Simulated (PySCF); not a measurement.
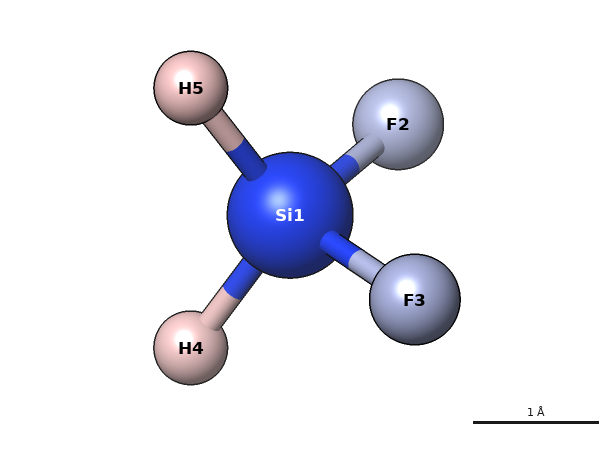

The view is orthographic, and the bar gives the scale. The computed structure is the end point of a PBE0-D4/def2-TZVP optimisation. No frequency run is at hand to confirm it as a minimum.

Reconstruct the coordinates (Å) as seen: x to the right, y up, z towards the viewer, origin at the mean of the atomic positions.

```xyz
5
F2H2Si
Si  -0.05   0.00   0.00
F    0.81   0.73  -1.11
F    0.94  -0.68   1.03
H   -0.85  -1.06  -0.64
H   -0.85   1.01   0.72
```

Cost: the PBE0-D4/def2-TZVP relaxation behind this (5 atoms in its input) took 29 s on 4 threads of Arm Neoverse V2. The host was shared with other jobs.
